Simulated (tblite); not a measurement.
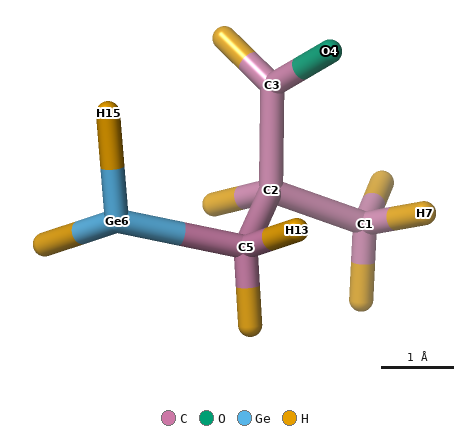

The input geometry (stick view, seen at a tilt; atoms are numbered from 1 in the order of the input). Sticks mark near contacts.

C₄H₉GeO: geometry relaxation (part 1 of 3)

The run: geometry relaxation of C₄H₉GeO, multiplicity 2. Method and program: GFN2-xTB geometry optimisation, gas phase (tblite 0.8.0).

It belongs to a series of runs on one base structure; here: H removed from Ge.

### Output
```
step      E/eV     max force
  0    -518.47169    3.674
  1    -518.56365    4.180
  2    -518.67156    0.848
  3    -518.69436    0.648
  4    -518.73112    0.353
  5    -518.73919    0.276
  6    -518.74777    0.211
  7    -518.75137    0.190
  8    -518.75625    0.206
  9    -518.75969    0.207
 10    -518.76246    0.129
 11    -518.76399    0.094
 12    -518.76506    0.085
 13    -518.76608    0.081
 14    -518.76717    0.090
 15    -518.76823    0.108
 16    -518.76930    0.122
 17    -518.77048    0.103
 18    -518.77178    0.077
 19    -518.77306    0.080
 20    -518.77425    0.105
 21    -518.77551    0.129
 22    -518.77713    0.120
 23    -518.77921    0.119
 24    -518.78126    0.115
 25    -518.78283    0.088
 26    -518.78409    0.092
 27    -518.78518    0.074
 28    -518.78611    0.073
 29    -518.78684    0.058
 30    -518.78741    0.054
 31    -518.78796    0.068
 32    -518.78859    0.071
 33    -518.78923    0.057
 34    -518.78982    0.062
 35    -518.79040    0.065
 36    -518.79102    0.077
 37    -518.79168    0.073
 38    -518.79241    0.072
 39    -518.79322    0.085
 40    -518.79408    0.072
 41    -518.79487    0.081
 42    -518.79557    0.087
 43    -518.79647    0.080
 44    -518.79800    0.135
 45    -518.79738    0.587
 46    -518.80285    0.189
 47    -518.80690    0.164
 48    -518.81803    0.571
 49    -518.82241    0.173
 50    -518.82690    0.246
 51    -518.82903    0.786
 52    -518.83660    0.173
 53    -518.83926    0.180
 54    -518.84383    0.811
 55    -518.84927    0.258
 56    -518.85267    0.216
 57    -518.86111    0.785
 58    -518.86646    0.117
 59    -518.86986    0.132
 60    -518.86969    0.881
 61    -518.87676    0.199
 62    -518.87973    0.197
 63    -518.87105    1.686
 64    -518.89107    0.222
 65    -518.89579    0.215
 66    -518.88737    1.490
 67    -518.90349    0.243
 68    -518.90610    0.257
 69    -518.90964    0.482
 70    -518.91133    0.226
 71    -518.91310    0.071
 72    -518.91391    0.095
 73    -518.91462    0.110
 74    -518.91506    0.093
 75    -518.91541    0.059
 76    -518.91561    0.037
 77    -518.91577    0.036
 78    -518.91599    0.047
 79    -518.91624    0.052
 80    -518.91647    0.052
 81    -518.91667    0.040
 82    -518.91683    0.038
 83    -518.91697    0.026
 84    -518.91707    0.031
 85    -518.91712    0.027
 86    -518.91714    0.017
 87    -518.91717    0.012
 88    -518.91720    0.014
 89    -518.91723    0.012
 90    -518.91726    0.012
 91    -518.91728    0.012
 92    -518.91731    0.013
 93    -518.91734    0.017
 94    -518.91738    0.018
 95    -518.91743    0.022
 96    -518.91749    0.023
 97    -518.91756    0.022
 98    -518.91762    0.023
 99    -518.91766    0.017
100    -518.91770    0.014
101    -518.91773    0.012
102    -518.91777    0.014
103    -518.91780    0.015
104    -518.91782    0.016
105    -518.91786    0.024
106    -518.91789    0.031
107    -518.91794    0.031
108    -518.91798    0.023
109    -518.91802    0.016
110    -518.91806    0.015
111    -518.91810    0.015
112    -518.91812    0.011
113    -518.91814    0.009
```

### Trajectory as extended XYZ (Å, eV, eV/Å), 32 of the 114 frames kept, from step=0 to step=113
```
15
Properties=species:S:1:pos:R:3:forces:R:3 step=0 energy=-518.47169
C    -1.8375   -0.2434   -0.0680   -1.0210   0.3220  -0.3030
C    -0.3745   -0.0486    0.2873    0.4450  -0.8920   1.3130
C    -0.0735    1.3983    0.5699   -0.7750   1.6510  -3.1890
O    -0.2294    2.2497   -0.3165    0.4400  -1.5320   1.9090
C     0.5374   -0.6097   -0.8062   -0.9000   0.0040  -0.6080
Ge    2.4096   -0.6322   -0.2674    1.3220  -0.1530  -0.5530
H    -2.0885    0.2921   -1.0174    0.2020  -0.4230   0.7940
H    -2.0686   -1.3157   -0.1890    0.1420   0.5070  -0.0040
H    -2.4886    0.1536    0.7451    0.4100  -0.2280  -0.6000
H    -0.1811   -0.6279    1.2348   -0.0700   0.3470  -0.5930
H     0.2571    1.7076    1.5474    0.2040  -0.0570   0.6450
H     0.2445   -1.6575   -1.0469   -0.0050   0.6590   0.1080
H     0.4340   -0.0020   -1.7307   -0.0380  -0.3540   0.4880
H     2.5650   -1.4814    1.0208   -0.1680   0.2760   0.2610
H     2.8898    0.8251    0.0149   -0.1880  -0.1290   0.3320
15
Properties=species:S:1:pos:R:3:forces:R:3 step=4 energy=-518.73112
C    -1.8484   -0.2413   -0.0641   -0.0250   0.0310  -0.0170
C    -0.3763   -0.0669    0.3054    0.2710   0.0740   0.2130
C    -0.0870    1.4060    0.5271   -0.0330  -0.0790  -0.0520
O    -0.2217    2.2501   -0.3117    0.0300  -0.0050  -0.0460
C     0.5137   -0.6079   -0.8069    0.2690  -0.0200  -0.0820
Ge    2.4877   -0.6518   -0.3229   -0.0660  -0.0820  -0.1090
H    -2.0790    0.2793   -0.9865    0.0280   0.0950  -0.0880
H    -2.0679   -1.2927   -0.1935   -0.0690  -0.1950  -0.0360
H    -2.4825    0.1500    0.7228   -0.1020   0.0660   0.1150
H    -0.1765   -0.6221    1.2304    0.0260   0.0700  -0.0130
H     0.2555    1.6827    1.5480   -0.0230  -0.1300  -0.0520
H     0.2317   -1.6317   -1.0473   -0.1330  -0.0620  -0.0210
H     0.4185   -0.0115   -1.7133   -0.1310   0.0640   0.0180
H     2.5519   -1.4508    1.0414   -0.0170   0.2580  -0.0230
H     2.8759    0.8167    0.0490   -0.0260  -0.0850   0.1930
15
Properties=species:S:1:pos:R:3:forces:R:3 step=7 energy=-518.75137
C    -1.8460   -0.2424   -0.0611    0.0160  -0.0180  -0.0170
C    -0.3627   -0.0665    0.3110   -0.0320  -0.1010  -0.0930
C    -0.0884    1.4030    0.5195    0.0670  -0.0320  -0.0060
O    -0.2178    2.2494   -0.3179    0.0090  -0.0390  -0.0320
C     0.5270   -0.6106   -0.8097   -0.1090  -0.0370  -0.0580
Ge    2.5026   -0.6629   -0.3465   -0.1320   0.0710   0.1160
H    -2.0728    0.2849   -0.9856    0.0600   0.0130   0.0250
H    -2.0733   -1.2989   -0.1973    0.0090   0.0500   0.0170
H    -2.4887    0.1542    0.7257    0.0780  -0.0350  -0.0260
H    -0.1697   -0.6173    1.2359    0.0720   0.0360   0.0430
H     0.2515    1.6636    1.5409    0.0040   0.0270   0.0460
H     0.2162   -1.6295   -1.0496   -0.0170  -0.0070  -0.0140
H     0.4016   -0.0067   -1.7081   -0.0290   0.0380   0.0050
H     2.5466   -1.4166    1.0440    0.0080   0.1480  -0.0730
H     2.8694    0.8043    0.0769   -0.0050  -0.1150   0.0670
15
Properties=species:S:1:pos:R:3:forces:R:3 step=11 energy=-518.76399
C    -1.8396   -0.2450   -0.0614    0.0100   0.0090   0.0210
C    -0.3578   -0.0769    0.3076    0.0130   0.0380   0.0630
C    -0.0789    1.3939    0.5137   -0.0180  -0.0020   0.0200
O    -0.2110    2.2380   -0.3255    0.0500  -0.0340  -0.0170
C     0.5156   -0.6171   -0.8203   -0.0370   0.0080   0.0010
Ge    2.4843   -0.6558   -0.3441   -0.0330   0.0140  -0.0540
H    -2.0576    0.2912   -0.9822    0.0260  -0.0040   0.0000
H    -2.0758   -1.2972   -0.1980    0.0080  -0.0140  -0.0200
H    -2.4779    0.1515    0.7253    0.0140   0.0130   0.0370
H    -0.1521   -0.6092    1.2421    0.0180  -0.0510  -0.0380
H     0.2494    1.6572    1.5407    0.0070   0.0210  -0.0310
H     0.2031   -1.6342   -1.0581   -0.0010  -0.0210  -0.0690
H     0.3856    0.0027   -1.7068   -0.0170  -0.0240  -0.0300
H     2.5440   -1.3704    1.0374   -0.0280  -0.0260   0.0860
H     2.8643    0.7791    0.1077   -0.0110   0.0730   0.0310
15
Properties=species:S:1:pos:R:3:forces:R:3 step=15 energy=-518.76823
C    -1.8363   -0.2449   -0.0562   -0.0120  -0.0040   0.0150
C    -0.3556   -0.0791    0.3125    0.0090  -0.0600  -0.0610
C    -0.0763    1.3906    0.5146    0.0490  -0.0090  -0.0320
O    -0.1965    2.2269   -0.3343    0.0270  -0.0030  -0.0230
C     0.5026   -0.6189   -0.8265    0.0550  -0.0100  -0.0350
Ge    2.4718   -0.6489   -0.3481    0.0520   0.0070   0.0940
H    -2.0457    0.2927   -0.9786   -0.0090   0.0130   0.0310
H    -2.0737   -1.2966   -0.2015    0.0020   0.0140   0.0200
H    -2.4704    0.1527    0.7331   -0.0230  -0.0030   0.0090
H    -0.1406   -0.6198    1.2386    0.0020  -0.0310   0.0080
H     0.2507    1.6620    1.5375   -0.0070   0.0160   0.0260
H     0.1979   -1.6374   -1.0758   -0.0180   0.0320   0.0090
H     0.3747    0.0009   -1.7132   -0.0330   0.0110  -0.0090
H     2.5349   -1.3589    1.0513   -0.0470   0.0020  -0.0330
H     2.8581    0.7867    0.1247   -0.0480   0.0270  -0.0170
15
Properties=species:S:1:pos:R:3:forces:R:3 step=18 energy=-518.77178
C    -1.8350   -0.2449   -0.0486    0.0580   0.0020   0.0020
C    -0.3486   -0.0890    0.3103   -0.0070   0.0500   0.0080
C    -0.0657    1.3850    0.5105    0.0400  -0.0410  -0.0110
O    -0.1762    2.2148   -0.3469    0.0360  -0.0460   0.0240
C     0.5019   -0.6219   -0.8388   -0.0230   0.0210   0.0310
Ge    2.4681   -0.6411   -0.3372    0.0380   0.0390   0.0110
H    -2.0369    0.2972   -0.9705   -0.0490   0.0120   0.0470
H    -2.0721   -1.2959   -0.2015   -0.0280   0.0290   0.0390
H    -2.4680    0.1539    0.7437    0.0360  -0.0400  -0.0440
H    -0.1296   -0.6360    1.2345   -0.0020   0.0280  -0.0490
H     0.2502    1.6686    1.5370   -0.0400  -0.0410  -0.0510
H     0.1899   -1.6361   -1.0921    0.0260  -0.0210   0.0180
H     0.3585    0.0010   -1.7211    0.0350   0.0260   0.0080
H     2.5165   -1.3488    1.0608   -0.0540  -0.0070  -0.0070
H     2.8426    0.8010    0.1379   -0.0660  -0.0120  -0.0250
15
Properties=species:S:1:pos:R:3:forces:R:3 step=22 energy=-518.77713
C    -1.8244   -0.2441   -0.0386   -0.0680  -0.0010  -0.0200
C    -0.3372   -0.0969    0.3061    0.0000  -0.0530  -0.0300
C    -0.0442    1.3695    0.5022   -0.0500   0.0480  -0.0150
O    -0.1351    2.1905   -0.3654    0.0570   0.0390  -0.0460
C     0.5004   -0.6230   -0.8520    0.0380  -0.0240  -0.0240
Ge    2.4671   -0.6232   -0.3234   -0.0920  -0.0370  -0.0680
H    -2.0383    0.3083   -0.9495   -0.0270   0.0120  -0.0400
H    -2.0757   -1.2902   -0.1918    0.0120  -0.0320  -0.0110
H    -2.4563    0.1479    0.7541    0.0280   0.0270   0.0870
H    -0.1135   -0.6533    1.2199    0.0190   0.0110   0.0510
H     0.2413    1.6660    1.5291    0.0100  -0.0340   0.0670
H     0.1879   -1.6368   -1.1090    0.0600  -0.0020   0.0200
H     0.3471    0.0072   -1.7282    0.0740   0.0020   0.0210
H     2.4746   -1.3366    1.0734   -0.0240   0.0150  -0.0050
H     2.8018    0.8226    0.1513   -0.0370   0.0290   0.0140
15
Properties=species:S:1:pos:R:3:forces:R:3 step=26 energy=-518.78409
C    -1.8223   -0.2433   -0.0292   -0.0050  -0.0060   0.0430
C    -0.3266   -0.1101    0.2956   -0.0350   0.0330  -0.0020
C    -0.0260    1.3574    0.4895    0.0170  -0.0140   0.0060
O    -0.0685    2.1673   -0.3926    0.0390   0.0340   0.0540
C     0.5028   -0.6280   -0.8691   -0.0280  -0.0050   0.0100
Ge    2.4474   -0.6059   -0.3188    0.0740   0.0030   0.0550
H    -2.0507    0.3229   -0.9305   -0.0020  -0.0540   0.0220
H    -2.0796   -1.2888   -0.1817   -0.0040   0.0090  -0.0430
H    -2.4307    0.1446    0.7850    0.0170   0.0180   0.0380
H    -0.0913   -0.6668    1.2093   -0.0350   0.0370  -0.0140
H     0.2275    1.6522    1.5282   -0.0450   0.0160  -0.0270
H     0.2030   -1.6432   -1.1254   -0.0020  -0.0250  -0.0530
H     0.3557    0.0164   -1.7338    0.0140  -0.0400  -0.0470
H     2.4160   -1.3184    1.0842    0.0130   0.0280  -0.0400
H     2.7388    0.8517    0.1674   -0.0190  -0.0330  -0.0020
15
Properties=species:S:1:pos:R:3:forces:R:3 step=29 energy=-518.78684
C    -1.8248   -0.2439   -0.0211    0.0370   0.0040  -0.0040
C    -0.3272   -0.1125    0.2902    0.0510   0.0270  -0.0040
C    -0.0192    1.3540    0.4852    0.0040   0.0120   0.0090
O    -0.0395    2.1665   -0.3953    0.0250   0.0030   0.0270
C     0.5024   -0.6316   -0.8748    0.0160  -0.0100  -0.0130
Ge    2.4489   -0.6014   -0.3123   -0.0250   0.0240  -0.0320
H    -2.0565    0.3204   -0.9220   -0.0310   0.0040   0.0210
H    -2.0812   -1.2879   -0.1843   -0.0260   0.0050   0.0280
H    -2.4198    0.1465    0.8029   -0.0020  -0.0300  -0.0210
H    -0.0889   -0.6657    1.2057   -0.0280   0.0220  -0.0270
H     0.2165    1.6491    1.5274   -0.0440   0.0060   0.0010
H     0.2091   -1.6478   -1.1373   -0.0170   0.0000  -0.0210
H     0.3625    0.0130   -1.7414   -0.0030  -0.0410  -0.0170
H     2.3986   -1.3085    1.0825    0.0320  -0.0120   0.0410
H     2.7147    0.8578    0.1729    0.0100  -0.0130   0.0120
15
Properties=species:S:1:pos:R:3:forces:R:3 step=33 energy=-518.78923
C    -1.8200   -0.2436   -0.0143   -0.0340   0.0050  -0.0200
C    -0.3186   -0.1125    0.2803   -0.0410  -0.0200  -0.0170
C    -0.0092    1.3524    0.4822   -0.0070   0.0090  -0.0080
O     0.0001    2.1663   -0.3967    0.0210   0.0170  -0.0250
C     0.5046   -0.6380   -0.8858   -0.0200   0.0050  -0.0140
Ge    2.4435   -0.5923   -0.3107    0.0220  -0.0450   0.0210
H    -2.0696    0.3221   -0.9080   -0.0100   0.0370  -0.0210
H    -2.0869   -1.2852   -0.1778    0.0330  -0.0080   0.0270
H    -2.4072    0.1406    0.8175    0.0080  -0.0010   0.0070
H    -0.0884   -0.6633    1.1971    0.0450  -0.0270   0.0070
H     0.1932    1.6478    1.5300   -0.0440  -0.0010   0.0360
H     0.2107   -1.6526   -1.1541   -0.0130  -0.0070   0.0350
H     0.3670    0.0015   -1.7554   -0.0100   0.0150  -0.0250
H     2.3865   -1.2995    1.0904    0.0340   0.0020  -0.0140
H     2.6899    0.8641    0.1835    0.0160   0.0180   0.0110
15
Properties=species:S:1:pos:R:3:forces:R:3 step=36 energy=-518.79102
C    -1.8226   -0.2423   -0.0163    0.0040   0.0110   0.0200
C    -0.3193   -0.1102    0.2731    0.0020   0.0420   0.0250
C    -0.0101    1.3575    0.4821   -0.0210  -0.0170   0.0010
O     0.0165    2.1756   -0.3932    0.0220  -0.0500   0.0230
C     0.5046   -0.6405   -0.8912   -0.0320   0.0230   0.0180
Ge    2.4449   -0.5971   -0.3110    0.0250   0.0200   0.0100
H    -2.0814    0.3257   -0.9070    0.0060  -0.0090   0.0040
H    -2.0856   -1.2861   -0.1704    0.0210  -0.0030  -0.0250
H    -2.4032    0.1368    0.8220   -0.0080   0.0290   0.0100
H    -0.0881   -0.6596    1.1936    0.0280  -0.0030  -0.0610
H     0.1704    1.6483    1.5385   -0.0550  -0.0160  -0.0510
H     0.2084   -1.6560   -1.1539   -0.0050  -0.0090   0.0350
H     0.3706   -0.0075   -1.7668   -0.0070   0.0190   0.0080
H     2.3999   -1.3000    1.0918    0.0120  -0.0130  -0.0080
H     2.6908    0.8634    0.1869    0.0080  -0.0240  -0.0100
15
Properties=species:S:1:pos:R:3:forces:R:3 step=40 energy=-518.79408
C    -1.8238   -0.2373   -0.0088    0.0110  -0.0090   0.0190
C    -0.3163   -0.1054    0.2600    0.0140  -0.0520  -0.0160
C    -0.0092    1.3558    0.4784   -0.0100   0.0270  -0.0260
O     0.0741    2.1718   -0.3948    0.0190  -0.0090  -0.0080
C     0.4994   -0.6416   -0.9039    0.0590  -0.0060  -0.0010
Ge    2.4466   -0.5929   -0.3081   -0.0590   0.0110  -0.0400
H    -2.1003    0.3327   -0.8939    0.0270  -0.0320   0.0240
H    -2.0786   -1.2840   -0.1616   -0.0170   0.0290  -0.0250
H    -2.3913    0.1371    0.8410   -0.0090   0.0120  -0.0080
H    -0.0709   -0.6621    1.1696   -0.0100  -0.0160   0.0480
H     0.1087    1.6439    1.5414   -0.0490   0.0370   0.0210
H     0.2043   -1.6624   -1.1509    0.0160   0.0370   0.0100
H     0.3714   -0.0161   -1.7861   -0.0080  -0.0040   0.0280
H     2.4065   -1.2964    1.0970   -0.0090  -0.0190  -0.0230
H     2.6749    0.8650    0.1989    0.0250  -0.0050  -0.0060
15
Properties=species:S:1:pos:R:3:forces:R:3 step=44 energy=-518.79800
C    -1.8222   -0.2341    0.0021    0.0090  -0.0100  -0.0460
C    -0.3114   -0.1031    0.2507    0.0070   0.0550   0.1070
C    -0.0205    1.3619    0.4765    0.0000  -0.0830   0.0920
O     0.1316    2.1726   -0.3903    0.0300   0.0250  -0.0770
C     0.5059   -0.6402   -0.9090   -0.1050   0.0120   0.0320
Ge    2.4409   -0.5916   -0.3193    0.1320  -0.0260   0.0160
H    -2.1123    0.3280   -0.8805    0.0310   0.0770  -0.0570
H    -2.0759   -1.2771   -0.1624   -0.0450  -0.0610   0.0580
H    -2.3864    0.1436    0.8534    0.0320  -0.0430  -0.0070
H    -0.0609   -0.6626    1.1587   -0.0120   0.0290   0.0490
H     0.0119    1.6543    1.5459   -0.0630   0.0430  -0.0110
H     0.2050   -1.6611   -1.1359    0.0260  -0.0610  -0.0640
H     0.3721   -0.0282   -1.7980   -0.0090   0.0280  -0.0070
H     2.4314   -1.3089    1.0848   -0.0460  -0.0070  -0.0770
H     2.6864    0.8546    0.2015    0.0130   0.0240  -0.0090
15
Properties=species:S:1:pos:R:3:forces:R:3 step=47 energy=-518.80690
C    -1.8188   -0.2348    0.0052   -0.0140   0.0140  -0.0480
C    -0.3083   -0.1021    0.2614    0.0050   0.0890   0.0670
C    -0.0375    1.3691    0.4804   -0.0270  -0.0890   0.1100
O     0.1646    2.1690   -0.3870    0.0460  -0.0450  -0.0270
C     0.5079   -0.6341   -0.9012   -0.0920  -0.0180   0.0350
Ge    2.4483   -0.5982   -0.3375    0.1570   0.0470  -0.0120
H    -2.1049    0.3263   -0.8792    0.0460   0.0940  -0.0730
H    -2.0815   -1.2747   -0.1637   -0.0030  -0.0790   0.0880
H    -2.3875    0.1486    0.8501    0.0200  -0.0520   0.0260
H    -0.0577   -0.6625    1.1725   -0.0250   0.1070  -0.0350
H    -0.0834    1.6785    1.5452   -0.0510   0.0330  -0.0320
H     0.2112   -1.6575   -1.1187    0.0070  -0.0900  -0.0930
H     0.3665   -0.0296   -1.7952   -0.0200   0.0230   0.0370
H     2.4550   -1.3316    1.0515   -0.0490  -0.0260  -0.0260
H     2.7216    0.8416    0.1943    0.0000  -0.0070  -0.0160
15
Properties=species:S:1:pos:R:3:forces:R:3 step=51 energy=-518.82903
C    -1.8113   -0.2318    0.0208    0.0070  -0.0110  -0.0050
C    -0.2994   -0.0932    0.2846   -0.0830  -0.0170   0.0360
C    -0.0893    1.3821    0.5006    0.0740   0.3730  -0.3530
O     0.3326    2.1238   -0.3521   -0.1420  -0.2850   0.7190
C     0.5165   -0.6283   -0.8798   -0.0470   0.0280   0.0070
Ge    2.4866   -0.5916   -0.4074   -0.0730  -0.0650   0.0600
H    -2.0764    0.3366   -0.8684   -0.0300   0.0100   0.0080
H    -2.0907   -1.2703   -0.1442    0.0840   0.0020   0.0580
H    -2.3763    0.1544    0.8677   -0.0200  -0.0290  -0.0340
H    -0.0451   -0.6334    1.2000   -0.0010  -0.0260   0.0900
H    -0.4453    1.7593    1.5040    0.2190  -0.1310  -0.5590
H     0.2364   -1.6615   -1.0913   -0.0130   0.0270  -0.0090
H     0.3438   -0.0349   -1.7754   -0.0290   0.0220   0.0060
H     2.5035   -1.4062    0.9410    0.0250   0.0100  -0.0460
H     2.8101    0.8032    0.1782    0.0270   0.0930   0.0210
15
Properties=species:S:1:pos:R:3:forces:R:3 step=55 energy=-518.84927
C    -1.8131   -0.2303    0.0270    0.0260  -0.0430   0.0140
C    -0.3027   -0.1016    0.2752    0.0490   0.0620   0.0760
C    -0.0822    1.3706    0.4870    0.1110   0.1980  -0.1230
O     0.3795    2.1172   -0.3316    0.0240  -0.1000   0.1830
C     0.5116   -0.6359   -0.8887   -0.0500   0.0410  -0.0050
Ge    2.4766   -0.5811   -0.3988   -0.0410   0.0190   0.0350
H    -2.0799    0.3445   -0.8593   -0.0750  -0.0690   0.0590
H    -2.0763   -1.2720   -0.1275   -0.0460  -0.0420  -0.0370
H    -2.3680    0.1466    0.8851   -0.0260   0.0030  -0.0720
H    -0.0409   -0.6282    1.1980   -0.0160  -0.0540   0.0460
H    -0.4472    1.7503    1.4683    0.0220  -0.0670  -0.1480
H     0.2362   -1.6670   -1.1163   -0.0160   0.0300   0.0330
H     0.3375   -0.0326   -1.7761   -0.0130   0.0310  -0.0450
H     2.4802   -1.3971    0.9449    0.0320  -0.0030  -0.0090
H     2.7844    0.8249    0.1907    0.0200  -0.0060  -0.0060
```

The GFN2-xTB geometry optimisation behind this (15 atoms in its input) needed 0.64 s of wall time on one thread of Arm Neoverse V1, with a peak memory of 0.18 GiB. The host was shared, so the time is rough.
